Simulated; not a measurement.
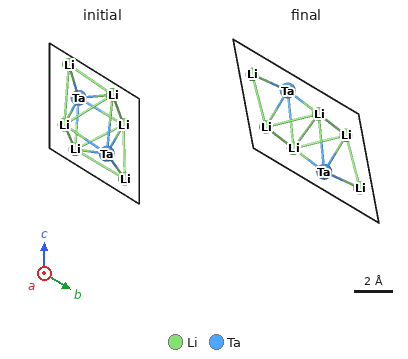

The structure of a crystal of Li$_{3}$Ta (built on the Ni3Sn (D0_19)_194 type) (coarse preliminary run) before (left) and after (right) a relaxation, at one scale.

Style: ball-and-stick. Shown: the cell of the calculation, along the a axis.

Method: DFT PBE, scalar-relativistic, plane waves, PAW.

Input file:
```yaml
crystal:
  lattice:
    - [0.0299073088, -0.0113273083, 4.481405632]
    - [5.685375338, -0.0858878242, 0.0378375899]
    - [-2.9170687066, 4.86175524, -0.0313297008]
  atoms:
    - { symbol: Li, position: [0.2138890911, 0.8255677131, 0.6613212883] }
    - { symbol: Li, position: [0.7376331504, 0.2154511962, 0.9105653427] }
    - { symbol: Li, position: [0.3066168563, 0.2860544825, 0.1412593288] }
    - { symbol: Li, position: [0.7301947882, 0.1650501916, 0.3119348622] }
    - { symbol: Li, position: [0.2666365434, 0.8393612668, 0.153387398] }
    - { symbol: Li, position: [0.7831535312, 0.7045133727, 0.882550654] }
    - { symbol: Ta, position: [0.2585440059, 0.3248667935, 0.6521190331] }
    - { symbol: Ta, position: [0.7033320336, 0.6391349836, 0.2868620929] }
basis:
  ecutwfc: 420
kpoints:
  mp_grid: { grid: [6, 6, 6] }
hamiltonian:
  xc: pbe
scf:
  occupations: { method: gaussian, width: 0.1 }
output:
  forces: true
  stress: true
  eigenvalues: true
relax:
  adjacent_minimum: "off"
  f_tol: 0.015
  max_steps: 120
  cell: { stress_tol: 0.15 }
```

Run as
```bash
dft run input.yaml --threads 1 --pin off --max-ram 2560MiB --backend cpu --events-out ev --progress --plain --runs-dir out
```

Q: What changed between the two?

A: The run was cut off at its time limit before the relaxation converged, so the last structure is only a point on the way. After 12 accepted moves (13 points after the start) the energy has fallen by 526 meV per atom. The largest force component goes from 2.7 to 0.014 eV/Å. The pressure goes from 3.45 to 0.39 GPa. The SCF was repeated once at an unchanged geometry on a basis and grid sized afresh for the cell, which shifted the energy by 7.5 meV per atom at most. The largest move relative to the cell is that of Li2, 0.73 Å along [0 −2 −3]. Largest moves by element: Li 0.73 Å, Ta 0.70 Å. The drawn cell changes as follows: a 4.482 → 3.906 Å (−12.9 %), b 5.686 → 7.877 Å (+38.5 %), c 5.670 → 5.968 Å (+5.3 %), α 121.8° → 131.4°, β 90.6° → 90.0°, γ 89.2° → 90.0°; the volume changes by +12.3 %. Some distances before and after: Li2–Li5 4.362 → 3.009 Å, Ta7–Ta8 3.954 → 2.602 Å, Li2–Li6 2.878 → 4.164 Å, Li3–Li6 4.284 → 3.009 Å. New bonds form: Ta7–Ta8 (3.64 → 2.60 Å), Ta7–Ta8 (3.95 → 2.60 Å). Bonds break: Li1–Ta7 (2.82 → 3.97 Å), Li1–Ta7 (2.88 → 3.96 Å), Li3–Li5 (2.59 → 3.71 Å), Li4–Ta8 (2.77 → 3.97 Å). The space group (tolerance 0.01 Å) goes from P1 (No. 1) to Cmcm (No. 63). The run took 12 min on 1 thread of Arm Neoverse V1, on a shared host, peak memory 0.61 GiB.
